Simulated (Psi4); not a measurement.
**C3H10Si (charge +1): energy and gradient calculation**

C3H10Si, charge +1, multiplicity 2, computed with BHLYP/cc-pVDZ, UKS (Psi4 1.11).

The geometry is that of the parent species in another charge or spin state. The geometry comes from this level: PBE0-D4/def2-TZVP.

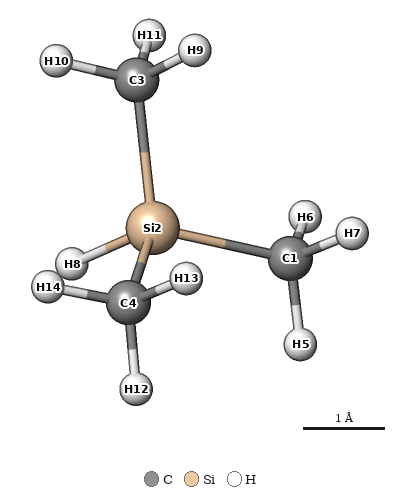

Figure 1. The input geometry (ball-and-stick view, seen at a tilt; atoms are numbered from 1 in the order of the input).

The input (calc.py)
```python
import psi4

psi4.set_memory('1600 MB')
psi4.set_num_threads(1)
psi4.core.set_output_file('run.log', False)

m = psi4.geometry("""
1 2
C     -1.80808996     2.04581750    -1.96229161
Si    -0.64023921    -0.02759000     0.65932544
C      2.34212656     1.29276164     2.03674682
C     -0.09694295    -3.31968188    -0.52458797
H     -3.56799190     1.31751705    -2.76070090
H     -2.16543717     3.96596822    -1.29087192
H     -0.41876331     2.15674443    -3.48824545
H     -2.60687719    -0.11206076     2.68416699
H      3.83425431     1.38611411     0.61000359
H      3.02696331     0.11999761     3.59274731
H      2.04430572     3.20138503     2.76712596
H     -1.83076667    -4.12716186    -1.30353308
H      1.33584740    -3.33971298    -2.01388113
H      0.55161106    -4.56009811     0.99399594
units bohr
symmetry c1
""")

options = {'basis': 'cc-pVDZ', 'reference': 'uks', 'puream': True, 'e_convergence': 1e-09, 'd_convergence': 1e-08, 'scf_type': 'pk', 'dft_radial_points': 99, 'dft_spherical_points': 590, 'maxiter': 200}
psi4.set_options(options)

E, wfn = psi4.gradient("bhhlyp", return_wfn=True)
print('gradient / Eh bohr^-1')
print(E.np.round(6))
print(f'energy = {wfn.energy():.10f} Eh')
for k, v in sorted(psi4.core.scalar_variables().items()):
    print(f'{k:45s} {v:18.10f}')
```

Hardware: 1 thread of AMD EPYC (Zen 5), 16 GiB of memory available, shared host.

Launch command:
```bash
python calc.py
```

The program's output
```
gradient() will perform analytic gradient computation.

   => Loading Basis Set <=

    Name: CC-PVDZ
    Role: ORBITAL
    Keyword: BASIS

         ---------------------------------------------------------
                                   SCF
                              UKS Reference
                        1 Threads,   1525 MiB Core
         ---------------------------------------------------------

  ==> Geometry <==

    Molecular point group: c1
    Full point group: C1

    Geometry (in Bohr), charge = 1, multiplicity = 2:

       Center              X                  Y                   Z               Mass
    ------------   -----------------  -----------------  -----------------  -----------------
         C           -1.639809133579     2.053060147238    -2.135587754746    12.000000000000
         SI          -0.471958383579    -0.020347352762     0.486029295254    27.976926534650
         C            2.510407386421     1.300004287238     1.863450675254    12.000000000000
         C            0.071337876421    -3.312439232762    -0.697884114746    12.000000000000
         H           -3.399711073579     1.324759697238    -2.933997044746     1.007825032230
         H           -1.997156343579     3.973210867238    -1.464168064746     1.007825032230
         H           -0.250482483579     2.163987077238    -3.661541594746     1.007825032230
         H           -2.438596363579    -0.104818112762     2.510870845254     1.007825032230
         H            4.002535136421     1.393356757238     0.436707445254     1.007825032230
         H            3.195244136421     0.127240257238     3.419451165254     1.007825032230
         H            2.212586546421     3.208627677238     2.593829815254     1.007825032230
         H           -1.662485843579    -4.119919212762    -1.476829224746     1.007825032230
         H            1.504128226421    -3.332470332762    -2.187177274746     1.007825032230
         H            0.719891886421    -4.552855462762     0.820699795254     1.007825032230

  Running in c1 symmetry.

  Rotational constants: A =      0.17776  B =      0.17776  C =      0.10499 [cm^-1]
  Rotational constants: A =   5328.98449  B =   5328.96728  C =   3147.46440 [MHz]
  Nuclear repulsion =  175.332631918618233

  Charge       = 1
  Multiplicity = 2
  Electrons    = 41
  Nalpha       = 21
  Nbeta        = 20

  ==> Algorithm <==

  SCF Algorithm Type is PK.
  DIIS enabled.
  MOM disabled.
  Fractional occupation disabled.
  Guess Type is SAD.
  Energy threshold   = 1.00e-09
  Density threshold  = 1.00e-08
  Integral threshold = 1.00e-12

  ==> Primary Basis <==

  Basis Set: CC-PVDZ
    Blend: CC-PVDZ
    Number of shells: 56
    Number of basis functions: 110
    Number of Cartesian functions: 114
    Spherical Harmonics?: true
    Max angular momentum: 2

  ==> DFT Potential <==

   => LibXC <=

    Version 7.1.2

   => Composite Functional: BHANDHLYP <=

    BHandHLYP Hyb-GGA Exchange-Correlation Functional

    Defined through Gaussian implementation.

    Deriv               =              1
    GGA                 =           TRUE
    Meta                =          FALSE

    Exchange Hybrid     =           TRUE
    MP2 Hybrid          =          FALSE

   => Exchange Functionals <=

    0.5000         Becke 88

   => Exact (HF) Exchange <=

    0.5000               HF

   => Correlation Functionals <=

    1.0000   Lee, Yang & Parr

   => LibXC Density Thresholds  <==

    XC_HYB_GGA_XC_BHANDHLYP:  1.00E-15

   => Molecular Quadrature <=

    Radial Scheme          =       TREUTLER
    Pruning Scheme         =           NONE
    Nuclear Scheme         =       TREUTLER

    Blocking Scheme        =         OCTREE
    BS radius alpha        =              1
    Pruning alpha          =              1
    Radial Points          =             99
    Spherical Points       =            590
    Total Points           =         767287
    Total Blocks           =           5340
    Max Points             =            256
    Max Functions          =            110
    Weights Tolerance      =       1.00E-15

  ==> Integral Setup <==

  Using in-core PK algorithm.
   Calculation information:
      Number of atoms:                  14
      Number of AO shells:              56
      Number of primitives:            166
      Number of atomic orbitals:       114
      Number of basis functions:       110

      Integral cutoff                 1.00e-12
      Number of threads:                 1

  Performing in-core PK
  Using 37277130 doubles for integral storage.
  We computed 1242298 shell quartets total.
  Whereas there are 1274406 unique shell quartets.

  ==> DiskJK: Disk-Based J/K Matrices <==

    J tasked:                  Yes
    K tasked:                  Yes
    wK tasked:                  No
    Memory [MiB]:             1117
    Schwarz Cutoff:          1E-12

  Cached 1.3% of DFT collocation blocks in 0.027 [GiB].

  Minimum eigenvalue in the overlap matrix is 4.2435669171E-03.
  Reciprocal condition number of the overlap matrix is 7.7556367916E-04.
    Using symmetric orthogonalization.

  ==> Pre-Iterations <==

  SCF Guess: Superposition of Atomic Densities via on-the-fly atomic UHF (no occupation information).

   -------------------------
    Irrep   Nso     Nmo
   -------------------------
     A        110     110
   -------------------------
    Total     110     110
   -------------------------

  ==> Iterations <==

                        Total Energy        Delta E     RMS |[F,P]|

   @UKS iter SAD:  -408.98382331248109   -4.08984e+02   0.00000e+00
   @UKS iter   1:  -409.06068190495478   -7.68586e-02   6.80760e-03 ADIIS/DIIS
   @UKS iter   2:  -409.12881325198083   -6.81313e-02   5.79722e-03 ADIIS/DIIS
   @UKS iter   3:  -409.36506055213226   -2.36247e-01   4.81633e-04 ADIIS/DIIS
   @UKS iter   4:  -409.36730026746761   -2.23972e-03   1.52717e-04 ADIIS/DIIS
   @UKS iter   5:  -409.36767517154050   -3.74904e-04   4.72737e-05 DIIS
   @UKS iter   6:  -409.36773832417384   -6.31526e-05   1.89005e-05 DIIS
   @UKS iter   7:  -409.36774729395006   -8.96978e-06   7.87481e-06 DIIS
   @UKS iter   8:  -409.36774920834188   -1.91439e-06   2.07792e-06 DIIS
   @UKS iter   9:  -409.36774935902940   -1.50688e-07   1.04779e-06 DIIS
   @UKS iter  10:  -409.36774940491642   -4.58870e-08   8.87497e-07 DIIS
   @UKS iter  11:  -409.36774944849464   -4.35782e-08   8.18277e-07 DIIS
   @UKS iter  12:  -409.36774942201259    2.64820e-08   7.72207e-07 DIIS
   @UKS iter  13:  -409.36774923191183    1.90101e-07   3.01832e-07 DIIS
   @UKS iter  14:  -409.36774920565904    2.62528e-08   6.32360e-08 DIIS
   @UKS iter  15:  -409.36774920556678    9.22569e-11   1.65170e-08 DIIS
   @UKS iter  16:  -409.36774920557116   -4.37694e-12   5.97463e-09 DIIS
  Energy and wave function converged.

  ==> Post-Iterations <==

   Electrons on quadrature grid:
      Nalpha   =   20.9999983810 ; deviation = -1.619e-06
      Nbeta    =   19.9999983305 ; deviation = -1.669e-06
      Ntotal   =   40.9999967115 ; deviation = -3.289e-06

   @Spin Contamination Metric:   1.010983982E-02
   @S^2 Expected:                7.500000000E-01
   @S^2 Observed:                7.601098398E-01
   @S   Expected:                5.000000000E-01
   @S   Observed:                5.000000000E-01

    Orbital Energies [Eh]
    ---------------------

    Alpha Occupied:

       1A    -67.394076     2A    -10.774434     3A    -10.774419
       4A    -10.774360     5A     -5.850710     6A     -4.118948
       7A     -4.111342     8A     -4.111341     9A     -1.032324
      10A     -0.982561    11A     -0.982512    12A     -0.834099
      13A     -0.695122    14A     -0.669417    15A     -0.669385
      16A     -0.656311    17A     -0.656281    18A     -0.645326
      19A     -0.636029    20A     -0.571392    21A     -0.571337

    Alpha Virtual:

      22A     -0.090316    23A     -0.090311    24A     -0.089463
      25A     -0.073711    26A     -0.015523    27A     -0.011987
      28A     -0.011967    29A     -0.002980    30A      0.007936
      31A      0.007968    32A      0.023834    33A      0.023855
      34A      0.048964    35A      0.153254    36A      0.181740
      37A      0.181760    38A      0.222234    39A      0.222242
      40A      0.264985    41A      0.334430    42A      0.357659
      43A      0.357696    44A      0.408184    45A      0.408226
      46A      0.412736    47A      0.433922    48A      0.433936
      49A      0.452093    50A      0.511355    51A      0.519503
      52A      0.546556    53A      0.546581    54A      0.569855
      55A      0.569860    56A      0.583560    57A      0.615892
      58A      0.644500    59A      0.644519    60A      0.690230
      61A      0.724096    62A      0.724112    63A      0.856211
      64A      0.876330    65A      0.876377    66A      1.040872
      67A      1.040880    68A      1.060585    69A      1.060649
      70A      1.083339    71A      1.166373    72A      1.285706
      73A      1.285736    74A      1.331813    75A      1.332213
      76A      1.332243    77A      1.481985    78A      1.502468
      79A      1.502474    80A      1.550815    81A      1.550830
      82A      1.558815    83A      1.572005    84A      1.576268
      85A      1.585448    86A      1.585498    87A      1.624653
      88A      1.639125    89A      1.639171    90A      1.773432
      91A      1.773512    92A      1.776438    93A      1.887394
      94A      1.895733    95A      1.895785    96A      2.026614
      97A      2.026633    98A      2.055938    99A      2.089240
     100A      2.089293   101A      2.133769   102A      2.345191
     103A      2.353879   104A      2.353935   105A      2.389302
     106A      2.393700   107A      2.393747   108A      2.394967
     109A      2.447512   110A      2.447541

    Beta Occupied:

       1A    -67.393421     2A    -10.772832     3A    -10.772817
       4A    -10.772764     5A     -5.850179     6A     -4.113928
       7A     -4.111482     8A     -4.111480     9A     -1.018992
      10A     -0.974095    11A     -0.974060    12A     -0.755648
      13A     -0.678097    14A     -0.666539    15A     -0.666496
      16A     -0.642423    17A     -0.642383    18A     -0.635137
      19A     -0.556680    20A     -0.556663

    Beta Virtual:

      21A     -0.445441    22A     -0.084980    23A     -0.084977
      24A     -0.079040    25A     -0.053426    26A     -0.012407
      27A     -0.010293    28A     -0.010277    29A      0.008967
      30A      0.011018    31A      0.011050    32A      0.027226
      33A      0.027253    34A      0.049585    35A      0.181833
      36A      0.186353    37A      0.186366    38A      0.221828
      39A      0.221836    40A      0.276082    41A      0.350399
      42A      0.359881    43A      0.359911    44A      0.411563
      45A      0.411604    46A      0.422085    47A      0.440478
      48A      0.440495    49A      0.452595    50A      0.515552
      51A      0.528053    52A      0.548929    53A      0.548954
      54A      0.574935    55A      0.574942    56A      0.587713
      57A      0.617639    58A      0.647633    59A      0.647648
      60A      0.728918    61A      0.728926    62A      0.737811
      63A      0.860353    64A      0.890254    65A      0.890300
      66A      1.042973    67A      1.042985    68A      1.065571
      69A      1.065632    70A      1.086842    71A      1.171291
      72A      1.330220    73A      1.330247    74A      1.333969
      75A      1.340524    76A      1.340547    77A      1.488385
      78A      1.506067    79A      1.506076    80A      1.554792
      81A      1.554805    82A      1.561708    83A      1.578621
      84A      1.589516    85A      1.589568    86A      1.590731
      87A      1.625007    88A      1.642198    89A      1.642242
      90A      1.781282    91A      1.781357    92A      1.816106
      93A      1.893249    94A      1.898863    95A      1.898913
      96A      2.028708    97A      2.028728    98A      2.059718
      99A      2.092238   100A      2.092289   101A      2.136952
     102A      2.346413   103A      2.359021   104A      2.359073
     105A      2.394538   106A      2.394587   107A      2.395488
     108A      2.396134   109A      2.449891   110A      2.449920

    Final Occupation by Irrep:
              A
    DOCC [    20 ]
    SOCC [     1 ]
    NA   [    21 ]
    NB   [    20 ]

  @UKS Final Energy:  -409.36774920557116

   => Energetics <=

    Nuclear Repulsion Energy =            175.3326319186182332
    One-Electron Energy =                -900.1770150069799001
    Two-Electron Energy =                 336.4583460062726772
    DFT Exchange-Correlation Energy =     -20.9817121234822146
    Empirical Dispersion Energy =           0.0000000000000000
    VV10 Nonlocal Energy =                  0.0000000000000000
    Total Energy =                       -409.3677492055711582

  UHF NO Occupations:
  HONO-2 :   19  A 1.9994460
  HONO-1 :   20  A 1.9962566
  HONO-0 :   21  A 1.0000000
  LUNO+0 :   22  A 0.0037434
  LUNO+1 :   23  A 0.0005540
  LUNO+2 :   24  A 0.0005519
  LUNO+3 :   25  A 0.0000783

Computation Completed

Properties will be evaluated at   0.000000,   0.000000,   0.000000 [a0]

Properties computed using the SCF density matrix

 Multipole Moments:

 ------------------------------------------------------------------------------------
     Multipole            Electronic (a.u.)      Nuclear  (a.u.)        Total (a.u.)
 ------------------------------------------------------------------------------------

 L = 1.  Multiply by 2.5417464519 to convert [e a0] to [Debye]
 Dipole X            :         -1.3070660            0.9301532           -0.3769128
 Dipole Y            :         -0.0568323            0.0400075           -0.0168248
 Dipole Z            :          1.3466402           -0.9578712            0.3887690
 Magnitude           :                                                    0.5417450

 ------------------------------------------------------------------------------------

	total time  =         54 seconds =       0.90 minutes

         ------------------------------------------------------------
                                   SCF GRAD
         ------------------------------------------------------------

  ==> Geometry <==

    Molecular point group: c1
    Full point group: C1

    Geometry (in Bohr), charge = 1, multiplicity = 2:

       Center              X                  Y                   Z               Mass
    ------------   -----------------  -----------------  -----------------  -----------------
         C           -1.639809133579     2.053060147238    -2.135587754746    12.000000000000
         SI          -0.471958383579    -0.020347352762     0.486029295254    27.976926534650
         C            2.510407386421     1.300004287238     1.863450675254    12.000000000000
         C            0.071337876421    -3.312439232762    -0.697884114746    12.000000000000
         H           -3.399711073579     1.324759697238    -2.933997044746     1.007825032230
         H           -1.997156343579     3.973210867238    -1.464168064746     1.007825032230
         H           -0.250482483579     2.163987077238    -3.661541594746     1.007825032230
         H           -2.438596363579    -0.104818112762     2.510870845254     1.007825032230
         H            4.002535136421     1.393356757238     0.436707445254     1.007825032230
         H            3.195244136421     0.127240257238     3.419451165254     1.007825032230
         H            2.212586546421     3.208627677238     2.593829815254     1.007825032230
         H           -1.662485843579    -4.119919212762    -1.476829224746     1.007825032230
         H            1.504128226421    -3.332470332762    -2.187177274746     1.007825032230
         H            0.719891886421    -4.552855462762     0.820699795254     1.007825032230

  Nuclear repulsion =  175.332631918618233

  ==> Basis Set <==

  Basis Set: CC-PVDZ
    Blend: CC-PVDZ
    Number of shells: 56
    Number of basis functions: 110
    Number of Cartesian functions: 114
    Spherical Harmonics?: true
    Max angular momentum: 2

  ==> DirectJKGrad: Integral-Direct SCF Gradients <==

    Gradient:                    1
    J tasked:                  Yes
    K tasked:                  Yes
    wK tasked:                  No
    Integrals threads:           1
    Schwarz Cutoff:          1E-12

  ==> DFT Potential <==

   => LibXC <=

    Version 7.1.2

   => Composite Functional: BHANDHLYP <=

    BHandHLYP Hyb-GGA Exchange-Correlation Functional

    Defined through Gaussian implementation.

    Deriv               =              1
    GGA                 =           TRUE
    Meta                =          FALSE

    Exchange Hybrid     =           TRUE
    MP2 Hybrid          =          FALSE

   => Exchange Functionals <=

    0.5000         Becke 88

   => Exact (HF) Exchange <=

    0.5000               HF

   => Correlation Functionals <=

    1.0000   Lee, Yang & Parr

   => LibXC Density Thresholds  <==

    XC_HYB_GGA_XC_BHANDHLYP:  1.00E-15

   => Molecular Quadrature <=

    Radial Scheme          =       TREUTLER
    Pruning Scheme         =           NONE
    Nuclear Scheme         =       TREUTLER

    Blocking Scheme        =         OCTREE
    BS radius alpha        =              1
    Pruning alpha          =              1
    Radial Points          =             99
    Spherical Points       =            590
    Total Points           =         767287
    Total Blocks           =           5340
    Max Points             =            256
    Max Functions          =            110
    Weights Tolerance      =       1.00E-15

  -Total Gradient:
     Atom            X                  Y                   Z
    ------   -----------------  -----------------  -----------------
       1        0.031425074672    -0.008174459476    -0.015277619482
       2       -0.079488396445    -0.003483805567     0.081939434309
       3        0.012831411041    -0.004755332878    -0.033232228400
       4        0.023746706068     0.015941270347    -0.021686690206
       5        0.000436447329    -0.000769601313     0.001906111865
       6        0.000082441950    -0.001387723538     0.001544951535
       7       -0.011434924700     0.006945248607    -0.001600881118
       8        0.029777393146     0.001293373886    -0.030679364444
       9        0.003082704340     0.004300831318     0.012423307473
      10       -0.002005372585    -0.000348964935    -0.000444895961
      11       -0.001780949335    -0.001089082126    -0.000262478770
      12       -0.000320499436     0.001647101684     0.001254685908
      13       -0.005442679819    -0.011860113839     0.003412787273
      14       -0.000908952951     0.001742322456     0.000701783710

	total time  =         13 seconds =       0.22 minutes
```

Summary

```json
{"quantity": "outcome", "value": "converged"}
{"quantity": "total energy", "value": "−409.367749 hartree"}
{"quantity": "basis functions", "value": "110"}
{"quantity": "largest force", "value": "5.873 eV/Å"}
{"quantity": "⟨S²⟩", "value": "0.760"}
{"quantity": "wall time", "value": "67 s"}
{"quantity": "peak memory", "value": "0.67 GiB"}
```
